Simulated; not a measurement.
# LiNO3: a trial structure relaxed

Where does LiNO3 go from the start given, KNbO3 type (Amm2, No. 38)?

Method: DFT PBE, scalar-relativistic, plane waves, PAW.

5 further runs of the same task are left out: 5 set aside as unsound or not needed.

### 1 Starting point

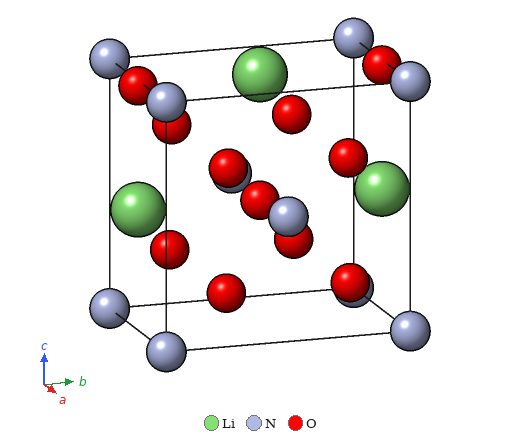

Start, viewed slightly off an axis; lithium green, nitrogen light blue, oxygen red. Atoms on the faces are drawn again on the opposite ones. The cell drawn here is the conventional one.

Coordinates:

```cif
data_structure
_symmetry_space_group_name_H-M 'Amm2'
_symmetry_Int_Tables_number 38
_cell_length_a 3.5412
_cell_length_b 5.0804
_cell_length_c 5.1009
_cell_angle_alpha 90.000
_cell_angle_beta 90.000
_cell_angle_gamma 90.000
_cell_volume 91.77
loop_
_atom_site_label
_atom_site_type_symbol
_atom_site_symmetry_multiplicity
_atom_site_Wyckoff_symbol
_atom_site_fract_x
_atom_site_fract_y
_atom_site_fract_z
_atom_site_occupancy
Li1 Li 2 b 0.50000 0.50000 0.98300 1
N1 N 2 a 0.00000 0.00000 0.00000 1
O1 O 2 b 0.50000 0.50000 0.47900 1
O2 O 4 d 0.00000 0.75400 0.21500 1
```

### 2 A first look at the start

input.yaml

```yaml
crystal:
  lattice:
    - [3.5411886079, 0.0, 0.0]
    - [0.0, 2.5401852807, 2.5504405486]
    - [0.0, -2.5401852807, 2.5504405486]
  atoms:
    - { symbol: Li, position: [0.5, 0.483, 0.483] }
    - { symbol: "N", position: [0.0, 0.0, 0.0] }
    - { symbol: O, position: [0.5, 0.979, 0.979] }
    - { symbol: O, position: [0.0, 0.969, 0.461] }
    - { symbol: O, position: [0.0, 0.461, 0.969] }
basis:
  ecutwfc: 420
kpoints:
  mp_grid: { grid: [6, 6, 6] }
hamiltonian:
  xc: pbe
scf:
  occupations: { method: gaussian, width: 0.1 }
  lower_state_search: "off"
output:
  forces: true
  stress: true
  eigenvalues: true
```

On the command line:

```
dft run input.yaml --threads 1 --pin off --max-ram 2560MiB --backend cpu --events-out ev --progress --plain --runs-dir out
```

The program printed (excerpt; [...] marks lines left out):

```text
Warning: RAYON_NUM_THREADS=1 ignored (pool sized by the plan → 1); use --threads N
[...]
Pseudopotentials: kind: paw
Pseudopotential: Li, paw, valence charge 3, recommended cutoff 420 eV (normal), Li.paw
Pseudopotential: N, paw, valence charge 5, recommended cutoff 420 eV (normal), N.paw
Pseudopotential: O, paw, valence charge 6, recommended cutoff 420 eV (normal), O.paw
Functional definition: PBE
[...]
Crystal: 5 atoms, lattice volume = 45.884 Å³
Basis set: ecut = 420 eV, 903 PW (Γ), exchange–correlation on 48×50×50 points (8 copies of the dense FFT grid, shifted against one another)
Bands: 18, of which v1, the nominal top of the filled ones, is band 13 counted from 1 (12 counted from 0)
Symmetry: 4 space group operations
[...]
Fermi energy:    3.395957 eV
[...]
--- Forces (eV/Å), atoms counted from 1 ---
  atom   1  Li    -0.00000000    -0.00000000     0.11638678
  atom   2  N     -0.00000000     0.00000000     6.34948276
  atom   3  O      0.00000000    -0.00000000    -0.54430980
  atom   4  O      0.00000000     2.90346984    -2.96075046
  atom   5  O      0.00000000    -2.90346984    -2.96075046
[...]
--- Stress (GPa, compression-positive) ---
       -7.485342       0.000000       0.000000
        0.000000     -12.118443      -0.000000
        0.000000      -0.000000      -5.138916
  P = ⅓ Tr σ = -8.2476 GPa (-82.476 kbar)
--- Band table (eV; the first three rows and the last of 52) ---
  k-point 0: bands = ["-40.4526", "-17.2826", "-12.6043", "-12.4849", "-5.9529", "-4.1508", "-3.8457", "-3.4410", "2.6245", "2.7289", "2.7444", "2.7730", "2.7995", "2.8033", "9.9522", "10.0704", "10.2841", "11.0171"]
[...]
```

It took 3.6 s on 1 thread of Arm Neoverse V2, shared host; peak memory 0.32 GiB.

Read-out: pressure -8.2 GPa, largest force 6.35 eV/Å, gap on this mesh none (metal). With stress or forces this large, a rough relaxation on a coarse mesh goes ahead of the careful one.

(Continued in part 2 of 3.)
